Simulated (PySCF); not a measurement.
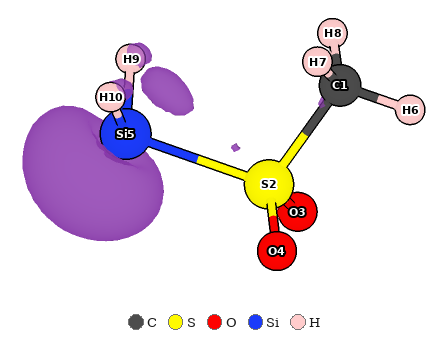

CH₅O₂SSi, doublet, SMILES `CS(=O)(=O)[SiH2]`. Spin density ρα − ρβ at ±0.05 e/Å³ (purple: excess α, green: excess β).

Computed with PySCF, TPSSh/def2-TZVP, geometry: GFN2-xTB. No frequency check shows the geometry to be a minimum. The stability of the open-shell solution wasn't checked. GFN2-xTB bond lengths at metals and heavier atoms can be off by up to 0.1 Å and shapes distorted, which carries into these values. GFN2-xTB doesn't know the spin state, so this open-shell geometry is rough.

Cartesian coordinates (Å):

```
C1       1.0858    1.5047   -0.0010
S2       0.3963   -0.2003    0.0007
O3       0.8083   -0.8229   -1.2391
O4       0.8113   -0.8217    1.2383
Si5     -1.8101    0.0204    0.0003
H6       2.1630    1.3992   -0.0039
H7       0.7482    2.0050    0.8959
H8       0.7459    2.0042   -0.8993
H9      -2.0649    0.8193   -1.1996
H10     -2.0619    0.8205    1.2044
```

> How is the spin shared among the atoms?

Hirshfeld spin populations: Si5 +0.81, S2 +0.06 and H9 and H10 +0.05. ⟨S²⟩ = 0.75, as for a pure state.

Time and hardware: the PySCF run behind this (10 atoms in its input) took 2.9 min on one thread of Arm Neoverse V1. The host was shared with other jobs, which can slow a run.
